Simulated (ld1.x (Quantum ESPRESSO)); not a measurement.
# Pm: generating and testing a PAW potential

Task: generate the file, and judge it by its errors in other configurations, its logarithmic derivatives, its ghosts and its cutoff.

Program: ld1.x (Quantum ESPRESSO) 7.5. Reference atom: LDA (PW92), scalar-relativistic, spherical and spin-unpolarised. All values are calculated.

## Step 1: Starting point

Typed settings, in words:

```
element                 : promethium (Pm, Z = 61)
type                    : PAW
frozen core             : [Kr] 4d10
valence charge          : 15
reference configuration : 4f4 5s2 5p6 5d1 6s2 6p0
partial waves           : 5s (bound): rcut 1.80, rcutus 1.90 bohr; 6s (bound): rcut 1.80, rcutus 1.90 bohr; 5p (bound): rcut 2.15, rcutus 2.25 bohr; 6p (bound, empty): rcut 2.15, rcutus 2.25 bohr; 5d (bound): rcut 3.35, rcutus 3.80 bohr; 5d channel at 0.2 Ry: rcut 3.35, rcutus 3.80 bohr; 4f (bound): rcut 1.40, rcutus 1.50 bohr; 4f channel at 4.5 Ry: rcut 1.40, rcutus 1.50 bohr
local potential         : all-electron potential smoothed inside 3.30 bohr (lloc = -1)
core correction         : Bessel-smoothed model core, default radius (core density twice the valence density)
augmentation charge     : PSQ, radius 1.40 bohr
```

An earlier all-electron run gives the scale for the radii.

All-electron outer shells of the reference configuration (LDA (PW92), scalar-relativistic, ld1.x):

```
shell  level (eV)  outermost node (bohr)  outermost maximum (bohr)
   4p     -243.02                   0.31                      0.58
   4d     -129.21                   0.29                      0.60
   5s      -45.34                   0.70                      1.27
   5p      -25.43                   0.75                      1.44
   4f       -7.70                      –                      0.62
   6s       -4.07                   1.70                      3.50
   5d       -2.98                   0.85                      2.07
   6p       -1.40                   2.03                      4.72
```

## Step 2: The generation run

File Pm.in:

```
 &input
   title='Pm', zed=61., rel=1, dft='PW', iswitch=3,
   config='[Xe] 4f4 5d1 6s2 6p0',
   nld=4, rlderiv=4.10, eminld=-5.0, emaxld=5.0, deld=0.02
 /
 &inputp
   pseudotype=3, lpaw=.true., tm=.true., lloc=-1, rcloc=3.30,
   nlcc=.true., new_core_ps=.true.,
   which_augfun='PSQ', rmatch_augfun=1.40,
   file_pseudopw='Pm.UPF', file_wfcaegen='ae.wfc', file_wfcncgen='nc.wfc', file_beta='beta', file_chi='chi', file_wfcusgen='us.wfc'
 /
8
5S  1  0   2.00   0.00  1.80  1.90  0.0
6S  2  0   2.00   0.00  1.80  1.90  0.0
5P  2  1   6.00   0.00  2.15  2.25  0.0
6P  3  1   0.00   0.00  2.15  2.25  0.0
5D  3  2   1.00   0.00  3.35  3.80  0.0
5D  3  2   0.00   0.20  3.35  3.80  0.0
4F  4  3   4.00   0.00  1.40  1.50  0.0
4F  4  3   0.00   4.50  1.40  1.50  0.0
 &test
   configts(1)='4f4 5s2 5p6 5d1 6s2 6p0'
 /
```

On the command line:

```sh
$ ld1.x < Pm.in > Pm.out
```

What the program wrote to Pm.out (without the banner and most projector matrices):

```text
     Program LD1 v.7.5
     --------------------------- All-electron run ----------------------------

     Pm
     scalar relativistic calculation

     atomic number is 61.00
     dft =PW   lsd =0 sic =0 latt =0  beta=0.20 tr2=1.0E-14
     Exchange-correlation= PW
                           (   1   4   0   0   0   0   0)
     mesh =1259 r(mesh) = 100.89962 a.u. xmin = -7.00 dx = 0.01250
     1 Ry =  13.60569312 eV, c = 137.03599908

     n l     nl                  e(Ry)          e(Ha)          e(eV)
     1 0     1S 1( 2.00)     -3306.4286     -1653.2143    -44986.2532
     2 0     2S 1( 2.00)      -538.0746      -269.0373     -7320.8782
     2 1     2P 1( 6.00)      -480.7803      -240.3902     -6541.3497
     3 0     3S 1( 2.00)      -117.7413       -58.8707     -1601.9523
     3 1     3P 1( 6.00)       -99.7512       -49.8756     -1357.1842
     4 0     4S 1( 2.00)       -23.7803       -11.8902      -323.5481
     4 1     4P 1( 6.00)       -17.8615        -8.9308      -243.0181
     3 2     3D 1(10.00)       -75.0311       -37.5155     -1020.8496
     5 0     5S 1( 2.00)        -3.3327        -1.6664       -45.3439
     5 1     5P 1( 6.00)        -1.8693        -0.9346       -25.4328
     4 2     4D 1(10.00)        -9.4964        -4.7482      -129.2045
     4 3     4F 1( 4.00)        -0.5656        -0.2828        -7.6956
     5 2     5D 1( 1.00)        -0.2189        -0.1095        -2.9786
     6 0     6S 1( 2.00)        -0.2993        -0.1497        -4.0727
     6 1     6P 1( 0.00)        -0.1029        -0.0514        -1.3998

     final scf error:  4.4E-15 reached in  31 iterations

     Etot =  -20026.848361 Ry,  -10013.424180 Ha, -272479.153018 eV

     Ekin =   21357.026628 Ry,   10678.513314 Ha,  290577.150318 eV
     Encl =  -48684.232439 Ry,  -24342.116219 Ha, -662382.726492 eV
     Eh   =    7742.785962 Ry,    3871.392981 Ha,  105345.969716 eV
     Exc  =    -442.428512 Ry,    -221.214256 Ha,   -6019.546560 eV

     normalization and overlap integrals

     s(1S/1S) =  1.000000  <r> =   0.0232  <r2> =    0.0007  r(max) =   0.0148
     s(2S/2S) =  1.000000  <r> =   0.0990  <r2> =    0.0116  r(max) =   0.0843
     s(2P/2P) =  1.000000  <r> =   0.0871  <r2> =    0.0093  r(max) =   0.0673
     s(3S/3S) =  1.000000  <r> =   0.2609  <r2> =    0.0777  r(max) =   0.2379
     s(3P/3P) =  1.000000  <r> =   0.2590  <r2> =    0.0778  r(max) =   0.2350
     s(4S/4S) =  1.000000  <r> =   0.5923  <r2> =    0.3960  r(max) =   0.5497
     s(4P/4P) =  1.000000  <r> =   0.6268  <r2> =    0.4468  r(max) =   0.5779
     s(3D/3D) =  1.000000  <r> =   0.2364  <r2> =    0.0658  r(max) =   0.1924
     s(5S/5S) =  1.000000  <r> =   1.4151  <r2> =    2.2524  r(max) =   1.2701
     s(5P/5P) =  1.000000  <r> =   1.6510  <r2> =    3.0969  r(max) =   1.4393
     s(4D/4D) =  1.000000  <r> =   0.6852  <r2> =    0.5446  r(max) =   0.6000
     s(4F/4F) =  1.000000  <r> =   0.9586  <r2> =    1.2121  r(max) =   0.6229
     s(5D/5D) =  1.000000  <r> =   2.8597  <r2> =    9.9861  r(max) =   2.0681
     s(6S/6S) =  1.000000  <r> =   4.1126  <r2> =   19.1935  r(max) =   3.4960
     s(6P/6P) =  1.000000  <r> =   5.6711  <r2> =   36.9124  r(max) =   4.7191

     ------------------------ End of All-electron run ------------------------

     --------------------- Generating PAW atomic setup --------------------

      Generating local potential from pseudized AE potential:
      Matching radius rcloc =   3.3000

      Local pseudo, rcloc= 3.284 Estimated cut-off energy=     2.27 Ry

      Computing core charge for nlcc:

       r > 0.95 : true rho core
      Core charge pseudized with two Bessel functions
      Integrated core pseudo-charge :  24.14
      Wfc-us  5S rcutus= 1.895  Estimated cut-off energy=    14.61 Ry
      Wfc-us  6S rcutus= 1.895  Estimated cut-off energy=    26.69 Ry
      Wfc-us  5P rcutus= 2.257  Estimated cut-off energy=    16.34 Ry
      Wfc-us  6P rcutus= 2.257  Estimated cut-off energy=    28.05 Ry
      Wfc-us  5D rcutus= 3.816  Estimated cut-off energy=     8.03 Ry
      Wfc-us  5D rcutus= 3.816  Estimated cut-off energy=    13.52 Ry
      Wfc-us  4F rcutus= 1.513  Estimated cut-off energy=    69.58 Ry
      Wfc-us  4F rcutus= 1.513  Estimated cut-off energy=    62.98 Ry

     Required augmentation: PSQ   radius:    1.400000

     Q pseudized with Bessel functions
     Expected ecutrho=     342.5529 due to l1=  3   l2=  3

     Estimated PAW energy = -554.481223 Ryd

     The PAW screened D coefficients
    -0.32146     0.02342     0.00000     0.00000     0.00000     0.00000
     0.00000     0.00000
     0.02342    -0.01669     0.00000     0.00000     0.00000     0.00000
     0.00000     0.00000
     0.00000     0.00000    -1.52046    -0.33750     0.00000     0.00000
     0.00000     0.00000
     0.00000     0.00000    -0.33750    -0.12211     0.00000     0.00000
     0.00000     0.00000
     0.00000     0.00000     0.00000     0.00000    -0.26114    -0.15293
     0.00000     0.00000
     0.00000     0.00000     0.00000     0.00000    -0.15293    -0.22663
     0.00000     0.00000
     0.00000     0.00000     0.00000     0.00000     0.00000     0.00000
    -4.31905     1.24180
     0.00000     0.00000     0.00000     0.00000     0.00000     0.00000
     1.24180     0.18006

     The PAW descreened D coefficients (US)
    -3.14997    -0.88365     0.00000     0.00000     0.00000     0.00000
     0.00000     0.00000
    -0.88365    -0.31622     0.00000     0.00000     0.00000     0.00000
     0.00000     0.00000
     0.00000     0.00000    -1.91813    -0.56573     0.00000     0.00000
     0.00000     0.00000
     0.00000     0.00000    -0.56573    -0.21989     0.00000     0.00000
     0.00000     0.00000
     0.00000     0.00000     0.00000     0.00000     2.86110    16.05382
     0.00000     0.00000
     0.00000     0.00000     0.00000     0.00000    16.05382    -0.19457
     0.00000     0.00000
     0.00000     0.00000     0.00000     0.00000     0.00000     0.00000
    -1.13043     2.76154
     0.00000     0.00000     0.00000     0.00000     0.00000     0.00000
     2.76154     1.03665

     ------------------- End of pseudopotential generation -------------------

     [... the all-electron block is printed once more ...]


     Computing logarithmic derivative in   4.08735
     Computing logarithmic derivative in   4.08735
     Computing the partial wave expansion
     R is outside the sphere for l=    0 j= 0.00
     R is outside the sphere for l=    0 j= 0.00
     R is outside the sphere for l=    1 j= 0.00
     R is outside the sphere for l=    1 j= 0.00
     R is outside the sphere for l=    2 j= 0.00
     R is outside the sphere for l=    2 j= 0.00
     R is outside the sphere for l=    3 j= 0.00
     R is outside the sphere for l=    3 j= 0.00

     ---------------------- Testing the pseudopotential ----------------------

     Pm
     scalar relativistic calculation

     atomic number is 61.00   valence charge is 15.00
     dft = SLA  PW   NOGX NOGC   lsd =0 sic =0 latt =0  beta=0.20 tr2=1.0E-14
     mesh =1259 r(mesh) = 100.89962 xmin = -7.00 dx = 0.01250

     n l     nl             e AE (Ry)        e PS (Ry)    De AE-PS (Ry)
     4 3     4F   1( 4.00)       -0.56562       -0.56559       -0.00003
     1 0     5S   1( 2.00)       -3.33271       -3.33269       -0.00003
     2 1     5P   1( 6.00)       -1.86927       -1.86925       -0.00002
     3 2     5D   1( 1.00)       -0.21893       -0.21892       -0.00001
     2 0     6S   1( 2.00)       -0.29934       -0.29934       -0.00000
     3 1     6P   1( 0.00)       -0.10289       -0.10289       -0.00000

     eps = 1.1E-15  iter = 13

     Etot =  -20026.848361 Ry,  -10013.424180 Ha, -272479.153018 eV
     Etotps =  -554.481223 Ry,    -277.240612 Ha,   -7544.101367 eV

     Ekin =     261.332646 Ry,     130.666323 Ha,    3555.611783 eV
     Encl =    -493.230675 Ry,    -246.615338 Ha,   -6710.745207 eV
     Ehrt =     119.845373 Ry,      59.922686 Ha,    1630.579366 eV
     Ecxc =    -442.428567 Ry,    -221.214283 Ha,   -6019.547309 eV
     (Ecc =     -77.462312 Ry,     -38.731156 Ha,   -1053.928446 eV)

     ---------------------- End of pseudopotential test ----------------------
```

It took 2.2 s on 1 thread of Neoverse-V2, shared host. (Generation and the later configuration tests together.)

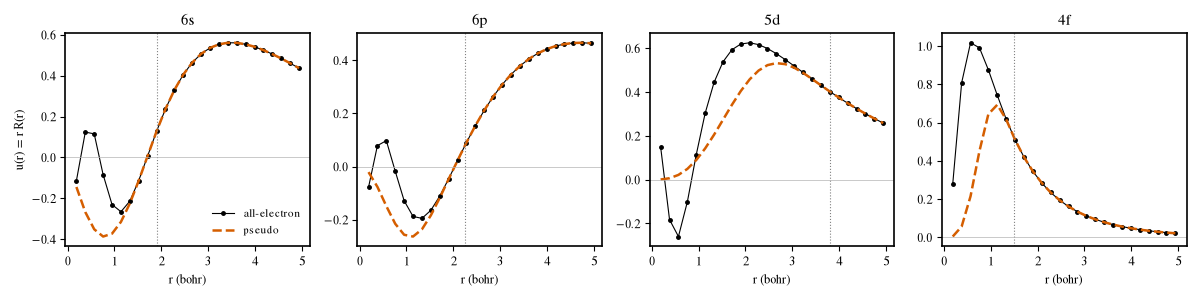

Bound waves of the atom and their pseudo partners (6s, 6p, 5d, 4f), with the matching radii dotted. The curves join 26 sampled radii, too few to resolve the innermost nodes.

[end of part 1 of 2]
